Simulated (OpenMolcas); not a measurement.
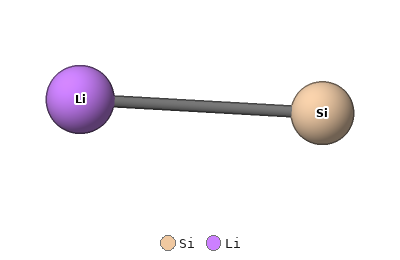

The molecule at the reference distance of 2.567 Å.

**Relativistic diatomic calculation for SiLi⁻ (part 1 of 2)**

SiLi⁻. Computed at this level: SA-CASSCF(6,8)/XMS-CASPT2 + RASSI spin-orbit (X2C scalar, AMFI), ANO-RCC-VTZP (OpenMolcas).

## The input
```
&GATEWAY
Coord
2
angstrom
Si 0.0 0.0 0.0
Li 0.0 0.0 2.5670
Basis=ANO-RCC-VTZP
Group=XY
RX2C
AMFI
ANGMom
0.0 0.0 0.0
RICD
&SEWARD
&GUESSORB
&RASSCF
FileOrb=$CurrDir/o51.orb
Symmetry=1
Spin=5
nActEl=6 0 0
Inactive=4 2
RAS2=4 4
CIRoot=7 7 1
Linear
Iterations=120 100
OrbListing=Nothing
PRWF=0.15
>>COPY $Project.RasOrb $CurrDir/o51.orb
>>COPY $Project.rasscf.h5 $CurrDir/r51.h5
&CASPT2
XMultistate=all
Imaginary=0.2
IPEA=0.25
MaxIter=40
>>COPY $Project.JobMix JOB001
&RASSCF
FileOrb=$CurrDir/o52.orb
Symmetry=2
Spin=5
nActEl=6 0 0
Inactive=4 2
RAS2=4 4
CIRoot=8 8 1
Linear
Iterations=120 100
OrbListing=Nothing
PRWF=0.15
>>COPY $Project.RasOrb $CurrDir/o52.orb
>>COPY $Project.rasscf.h5 $CurrDir/r52.h5
&CASPT2
XMultistate=all
Imaginary=0.2
IPEA=0.25
MaxIter=40
>>COPY $Project.JobMix JOB002
&RASSCF
CIOnly
FileOrb=$CurrDir/ref.orb
Symmetry=2
Spin=7
nActEl=6 0 0
Inactive=4 2
RAS2=4 4
CIRoot=2 2 1
Linear
Iterations=120 100
OrbListing=Nothing
PRWF=0.15
>>COPY $Project.RasOrb $CurrDir/o72.orb
>>COPY $Project.rasscf.h5 $CurrDir/r72.h5
&CASPT2
XMultistate=all
Imaginary=0.2
IPEA=0.25
MaxIter=40
>>COPY $Project.JobMix JOB003
&RASSI
Nr of JobIphs=3 7 8 2
1 2 3 4 5 6 7
1 2 3 4 5 6 7 8
1 2
SpinOrbit
EJob
Omega
MEES
MESO
Properties=4
'AngMom' 3 'Mltpl  1' 1 'Mltpl  1' 2 'Mltpl  1' 3
Thrs=1.0d-4
>>COPY $Project.rassi.h5 $CurrDir/so.h5
```

The first orbital files come from an earlier step.

Hardware: 1 thread of Arm Neoverse V1, 24 GiB of memory available, shared host.

Launched with:
```bash
pymolcas m.inp (one call a module block, same work directory)
```

## The program's output (extracts)
```
++    Wave function specifications:
      Number of closed shell electrons          12
      Number of electrons in active shells       6
      Number of inactive orbitals                6
      Number of active orbitals                  8
      Number of secondary orbitals              50
      Spin quantum number                      2.0
      State symmetry                             1
++    Orbital specifications:
      Symmetry species                           1   2
                                                 a   b
      Frozen orbitals                            0   0
      Inactive orbitals                          4   2
      Active orbitals                            4   4
      RAS2 orbitals                              4   4
      Secondary orbitals                        26  24
      Number of basis functions                 34  30
      printout of CI-coefficients larger than  0.15 for root  1
      energy=    -296.958070
      conf/sym  1111 2222     Coeff  Weight
            73  uu02 uu00   0.21857 0.04777
            85  0uu2 uu00  -0.95474 0.91153
      printout of CI-coefficients larger than  0.15 for root  2
      energy=    -296.878418
      conf/sym  1111 2222     Coeff  Weight
            73  uu02 uu00  -0.89477 0.80062
            85  0uu2 uu00  -0.16371 0.02680
            86  0uu2 u0u0   0.19524 0.03812
            89  0uu2 0u0u  -0.19524 0.03812
      printout of CI-coefficients larger than  0.15 for root  3
      energy=    -296.852196
      conf/sym  1111 2222     Coeff  Weight
            87  0uu2 0uu0   0.68440 0.46840
            88  0uu2 u00u  -0.68440 0.46840
      printout of CI-coefficients larger than  0.15 for root  4
      energy=    -296.852196
      conf/sym  1111 2222     Coeff  Weight
            86  0uu2 u0u0  -0.68440 0.46840
            89  0uu2 0u0u  -0.68440 0.46840
      printout of CI-coefficients larger than  0.15 for root  5
      energy=    -296.848922
      conf/sym  1111 2222     Coeff  Weight
            87  0uu2 0uu0  -0.69842 0.48779
            88  0uu2 u00u  -0.69842 0.48779
      printout of CI-coefficients larger than  0.15 for root  6
      energy=    -296.838542
      conf/sym  1111 2222     Coeff  Weight
            43  02uu uu00  -0.29104 0.08470
            73  uu02 uu00   0.23934 0.05729
            85  0uu2 uu00   0.16017 0.02565
            86  0uu2 u0u0   0.62094 0.38557
            89  0uu2 0u0u  -0.62094 0.38557
      printout of CI-coefficients larger than  0.15 for root  7
      energy=    -296.805982
      conf/sym  1111 2222     Coeff  Weight
            74  uu02 u0u0   0.18020 0.03247
            77  uu02 0u0u  -0.18020 0.03247
            79  u0u2 uu00  -0.93798 0.87981
      Natural orbitals and occupation numbers for root  1
      sym 1:   0.006630   1.002680   0.994557   1.980380
      sym 2:   0.995225   0.995225   0.012652   0.012652
      Natural orbitals and occupation numbers for root  2
      sym 1:   0.933068   1.006562   0.071353   1.962610
      sym 2:   0.961246   0.961246   0.051958   0.051958
      Natural orbitals and occupation numbers for root  3
      sym 1:   0.000947   0.998005   0.999815   1.967022
      sym 2:   0.516659   0.516659   0.500446   0.500446
      Natural orbitals and occupation numbers for root  4
      sym 1:   0.000947   0.998005   0.999815   1.967022
      sym 2:   0.516659   0.516659   0.500446   0.500446
      Natural orbitals and occupation numbers for root  5
      sym 1:   0.001122   0.995659   0.997717   1.965519
      sym 2:   0.518421   0.518421   0.501571   0.501571
      Natural orbitals and occupation numbers for root  6
      sym 1:   0.079391   1.075337   0.929795   1.877728
      sym 2:   0.696991   0.696991   0.321884   0.321883
      Natural orbitals and occupation numbers for root  7
      sym 1:   0.991385   0.117249   0.934737   1.946651
      sym 2:   0.967913   0.967912   0.037077   0.037076
      RASSCF energy for state  7                   -296.80598229
::    RASSCF root number  1 Total energy:   -296.95806996
::    RASSCF root number  2 Total energy:   -296.87841775
::    RASSCF root number  3 Total energy:   -296.85219572
::    RASSCF root number  4 Total energy:   -296.85219572
::    RASSCF root number  5 Total energy:   -296.84892209
::    RASSCF root number  6 Total energy:   -296.83854169
::    RASSCF root number  7 Total energy:   -296.80598229
      Von Neumann Entropy (Root   1) =  2.13650
++    Wave function specifications:
      Number of closed shell electrons           6
      Number of electrons in active shells       6
      Number of inactive orbitals                3
      Number of active orbitals                  8
      Number of secondary orbitals              50
      Spin quantum number                      2.0
      State symmetry                             1
      Number of CSFs                           212
      Number of CASSCF root(s) available         7
      CASPT2 state passed to geometry opt.       7
      A file JOBMIX will be created
      This is a MULTI-STATE CASSCF reference
      Number of CI roots used                    7
      These are:                                 1   2   3   4   5   6   7
      Off-diagonal elements of Heff are computed
  FINAL CASPT2 RESULT:
      Reference energy:        -296.9580699556
      E2 (Non-variational):      -0.1230413990
      Shift correction:          -0.0031587082
      E2 (Variational):          -0.1262001072
      Total energy:            -297.0842700628
      Reference weight:           0.93428
  FINAL CASPT2 RESULT:
      Reference energy:        -296.8784177505
      E2 (Non-variational):      -0.1245442341
      Shift correction:          -0.0043593660
      E2 (Variational):          -0.1289036002
      Total energy:            -297.0073213507
      Reference weight:           0.92738
  FINAL CASPT2 RESULT:
      Reference energy:        -296.8521957247
      E2 (Non-variational):      -0.1038781715
      Shift correction:          -0.0022343638
      E2 (Variational):          -0.1061125353
      Total energy:            -296.9583082600
      Reference weight:           0.95073
  FINAL CASPT2 RESULT:
      Reference energy:        -296.8521957247
      E2 (Non-variational):      -0.1033835847
      Shift correction:          -0.0022022416
      E2 (Variational):          -0.1055858263
      Total energy:            -296.9577815511
      Reference weight:           0.95135
  FINAL CASPT2 RESULT:
      Reference energy:        -296.8489220857
      E2 (Non-variational):      -0.1034523934
      Shift correction:          -0.0021680369
      E2 (Variational):          -0.1056204304
      Total energy:            -296.9545425160
      Reference weight:           0.95137
  FINAL CASPT2 RESULT:
      Reference energy:        -296.8385416850
      E2 (Non-variational):      -0.1058479497
      Shift correction:          -0.0030053855
      E2 (Variational):          -0.1088533352
      Total energy:            -296.9473950202
      Reference weight:           0.94745
  FINAL CASPT2 RESULT:
      Reference energy:        -296.8059822931
      E2 (Non-variational):      -0.1048289031
      Shift correction:          -0.0028511679
      E2 (Variational):          -0.1076800710
      Total energy:            -296.9136623640
      Reference weight:           0.94701
       Total XMS-CASPT2 energies:
::    XMS-CASPT2 Root  1     Total energy:   -297.08515539
::    XMS-CASPT2 Root  2     Total energy:   -297.00557267
::    XMS-CASPT2 Root  3     Total energy:   -296.95830826
::    XMS-CASPT2 Root  4     Total energy:   -296.95778155
::    XMS-CASPT2 Root  5     Total energy:   -296.95454252
::    XMS-CASPT2 Root  6     Total energy:   -296.94812178
::    XMS-CASPT2 Root  7     Total energy:   -296.91379896
++    Wave function specifications:
      Number of closed shell electrons          12
      Number of electrons in active shells       6
      Number of inactive orbitals                6
      Number of active orbitals                  8
      Number of secondary orbitals              50
      Spin quantum number                      2.0
      State symmetry                             2
      printout of CI-coefficients larger than  0.15 for root  1
      energy=    -296.898783
      conf/sym  1111 2222     Coeff  Weight
            89  0u02 uuu0  -0.95458 0.91122
            93  00u2 uuu0   0.19701 0.03881
      printout of CI-coefficients larger than  0.15 for root  2
      energy=    -296.898783
      conf/sym  1111 2222     Coeff  Weight
            90  0u02 uu0u   0.95458 0.91122
            94  00u2 uu0u  -0.19701 0.03881
      printout of CI-coefficients larger than  0.15 for root  3
      energy=    -296.835904
      conf/sym  1111 2222     Coeff  Weight
            13  uuu2 u000  -0.98352 0.96731
      printout of CI-coefficients larger than  0.15 for root  4
      energy=    -296.835904
      conf/sym  1111 2222     Coeff  Weight
            14  uuu2 0u00   0.98352 0.96731
      printout of CI-coefficients larger than  0.15 for root  5
      energy=    -296.824630
      conf/sym  1111 2222     Coeff  Weight
            89  0u02 uuu0   0.16574 0.02747
            93  00u2 uuu0   0.93684 0.87766
           170  0uuu u200  -0.17592 0.03095
      printout of CI-coefficients larger than  0.15 for root  6
      energy=    -296.824630
      conf/sym  1111 2222     Coeff  Weight
            90  0u02 uu0u  -0.16574 0.02747
            94  00u2 uu0u  -0.93684 0.87766
           169  0uuu 2u00   0.17592 0.03095
      printout of CI-coefficients larger than  0.15 for root  7
      energy=    -296.793131
      conf/sym  1111 2222     Coeff  Weight
            58  020u uu0u  -0.20282 0.04114
            91  0u02 u0uu   0.93969 0.88302
      printout of CI-coefficients larger than  0.15 for root  8
      energy=    -296.793131
      conf/sym  1111 2222     Coeff  Weight
            57  020u uuu0  -0.20282 0.04114
            92  0u02 0uuu   0.93969 0.88302
      Natural orbitals and occupation numbers for root  1
      sym 1:   0.005184   0.997884   0.013284   1.981819
      sym 2:   0.995525   1.000976   0.995237   0.010092
      Natural orbitals and occupation numbers for root  2
      sym 1:   0.005184   0.997884   0.013284   1.981819
      sym 2:   1.000976   0.995525   0.010092   0.995237
      Natural orbitals and occupation numbers for root  3
      sym 1:   0.988900   0.990727   0.997333   1.965327
      sym 2:   1.001269   0.041375   0.011720   0.003349
      Natural orbitals and occupation numbers for root  4
      sym 1:   0.988900   0.990727   0.997333   1.965327
      sym 2:   0.041375   1.001269   0.003349   0.011720
      Natural orbitals and occupation numbers for root  5
      sym 1:   0.010401   0.109016   0.972554   1.919182
      sym 2:   0.976623   1.027169   0.960051   0.025004
      Natural orbitals and occupation numbers for root  6
      sym 1:   0.010401   0.109016   0.972554   1.919182
      sym 2:   1.027169   0.976623   0.025004   0.960051
      Natural orbitals and occupation numbers for root  7
      sym 1:   0.002371   1.033680   0.037030   1.901414
      sym 2:   1.011765   0.098176   0.928175   0.987388
      Natural orbitals and occupation numbers for root  8
      sym 1:   0.002371   1.033680   0.037030   1.901414
      sym 2:   0.098176   1.011765   0.987388   0.928175
      RASSCF energy for state  8                   -296.79313134
::    RASSCF root number  1 Total energy:   -296.89878282
::    RASSCF root number  2 Total energy:   -296.89878282
::    RASSCF root number  3 Total energy:   -296.83590366
::    RASSCF root number  4 Total energy:   -296.83590366
::    RASSCF root number  5 Total energy:   -296.82463024
::    RASSCF root number  6 Total energy:   -296.82463024
::    RASSCF root number  7 Total energy:   -296.79313134
::    RASSCF root number  8 Total energy:   -296.79313134
      Von Neumann Entropy (Root   1) =  2.12416
++    Wave function specifications:
      Number of closed shell electrons           6
      Number of electrons in active shells       6
      Number of inactive orbitals                3
      Number of active orbitals                  8
      Number of secondary orbitals              50
      Spin quantum number                      2.0
      State symmetry                             2
      Number of CSFs                           208
      Number of CASSCF root(s) available         8
      CASPT2 state passed to geometry opt.       8
      A file JOBMIX will be created
      This is a MULTI-STATE CASSCF reference
      Number of CI roots used                    8
      These are:                                 1   2   3   4   5   6   7   8
      Off-diagonal elements of Heff are computed
  FINAL CASPT2 RESULT:
      Reference energy:        -296.8987828223
      E2 (Non-variational):      -0.1269116167
      Shift correction:          -0.0041739977
      E2 (Variational):          -0.1310856144
      Total energy:            -297.0298684367
      Reference weight:           0.92787
  FINAL CASPT2 RESULT:
      Reference energy:        -296.8987828219
      E2 (Non-variational):      -0.1269116172
      Shift correction:          -0.0041739978
      E2 (Variational):          -0.1310856149
      Total energy:            -297.0298684368
      Reference weight:           0.92787
  FINAL CASPT2 RESULT:
      Reference energy:        -296.8359036626
      E2 (Non-variational):      -0.1101828648
      Shift correction:          -0.0027464895
      E2 (Variational):          -0.1129293544
      Total energy:            -296.9488330169
      Reference weight:           0.94218
  FINAL CASPT2 RESULT:
      Reference energy:        -296.8359036624
      E2 (Non-variational):      -0.1101828675
      Shift correction:          -0.0027464899
      E2 (Variational):          -0.1129293574
      Total energy:            -296.9488330198
      Reference weight:           0.94218
  FINAL CASPT2 RESULT:
      Reference energy:        -296.8246302413
      E2 (Non-variational):      -0.1036654450
      Shift correction:          -0.0025266720
      E2 (Variational):          -0.1061921170
      Total energy:            -296.9308223584
      Reference weight:           0.94926
  FINAL CASPT2 RESULT:
      Reference energy:        -296.8246302409
      E2 (Non-variational):      -0.1036654467
      Shift correction:          -0.0025266723
      E2 (Variational):          -0.1061921191
      Total energy:            -296.9308223599
      Reference weight:           0.94926
  FINAL CASPT2 RESULT:
      Reference energy:        -296.7931313442
      E2 (Non-variational):      -0.1074128365
      Shift correction:          -0.0026694411
      E2 (Variational):          -0.1100822776
      Total energy:            -296.9032136218
      Reference weight:           0.94617
  FINAL CASPT2 RESULT:
      Reference energy:        -296.7931313441
      E2 (Non-variational):      -0.1074128367
      Shift correction:          -0.0026694412
      E2 (Variational):          -0.1100822780
      Total energy:            -296.9032136221
      Reference weight:           0.94617
       Total XMS-CASPT2 energies:
::    XMS-CASPT2 Root  1     Total energy:   -297.03077435
::    XMS-CASPT2 Root  2     Total energy:   -297.03077435
::    XMS-CASPT2 Root  3     Total energy:   -296.94880508
::    XMS-CASPT2 Root  4     Total energy:   -296.94880508
::    XMS-CASPT2 Root  5     Total energy:   -296.93200843
::    XMS-CASPT2 Root  6     Total energy:   -296.93200843
::    XMS-CASPT2 Root  7     Total energy:   -296.90114957
::    XMS-CASPT2 Root  8     Total energy:   -296.90114957
++    Wave function specifications:
      Number of closed shell electrons          12
      Number of electrons in active shells       6
      Number of inactive orbitals                6
      Number of active orbitals                  8
      Number of secondary orbitals              50
      Spin quantum number                      3.0
      State symmetry      SPIN-FREE ENERGIES:
  (Shifted by EMIN (a.u.) =       -297.0851553912)
 SF State       Relative EMIN(au)   Rel lowest level(eV)    D:o, cm**(-1)      Abs_M
     1             0.0000000000        0.0000000000              0.0000         0.0
     8             0.0543810376        1.4797834191          11935.2582         1.0
     9             0.0543810376        1.4797834191          11935.2582         1.0
     2             0.0795827246        2.1655562563          17466.3891         0.0
     3             0.1268471312        3.4516862808          27839.7274         2.0
     4             0.1273738402        3.4660187622          27955.3266         2.0
     5             0.1306128752        3.5541573954          28666.2126         0.0
    10             0.1363503074        3.7102808783          29925.4334         1.0
    11             0.1363503102        3.7102809567          29925.4341         1.0
     6             0.1370336120        3.7288745436          30075.4015         0.0
    12             0.1531469616        4.1673411255          33611.8729         1.0
    13             0.1531469629        4.1673411591          33611.8732         1.0
     7             0.1713564306        4.6628460190          37608.3894         0.0
    14             0.1840058199        5.0070534358          40384.6095         1.0
    15             0.1840058199        5.0070534358          40384.6095         1.0
    16             0.2646149710        7.2005401833          58076.2732         1.0
    17             0.2646149753        7.2005402991          58076.2742         1.0
```

(Continued in part 2.) Outcome of the run: converged; components of a degenerate state are split by 116 cm⁻¹; whether the anion is bound against detachment isn't tested.

Run time: the OpenMolcas run behind this (2 atoms in its input) took 31 s of wall time on one thread of Arm Neoverse V1. The machine was shared, so the time is rough.
